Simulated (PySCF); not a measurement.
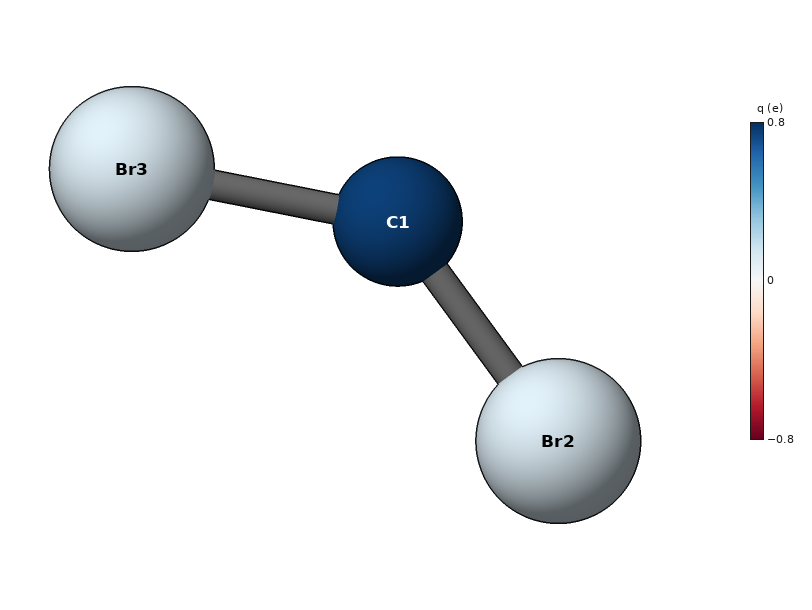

Atoms are coloured by their atomic polar tensor charges. The species has charge +1 and is a spin doublet. Computed geometry: PBE0/def2-TZVP optimisation. Level of theory: UKS-based PBE0, C def2-TZVP, Br def2-TZVP; non-relativistic; density fitting (PySCF 2.14.0).

List the atomic polar tensor charges.

```json
{"atom": "C1", "value (e)": "0.75"}
{"atom": "Br2", "value (e)": "0.12"}
{"atom": "Br3", "value (e)": "0.12"}
```

Time and hardware: the PySCF run behind this (3 atoms in its input) took 38 s of wall time on 4 threads of Arm Neoverse V2. The host was shared with other jobs.
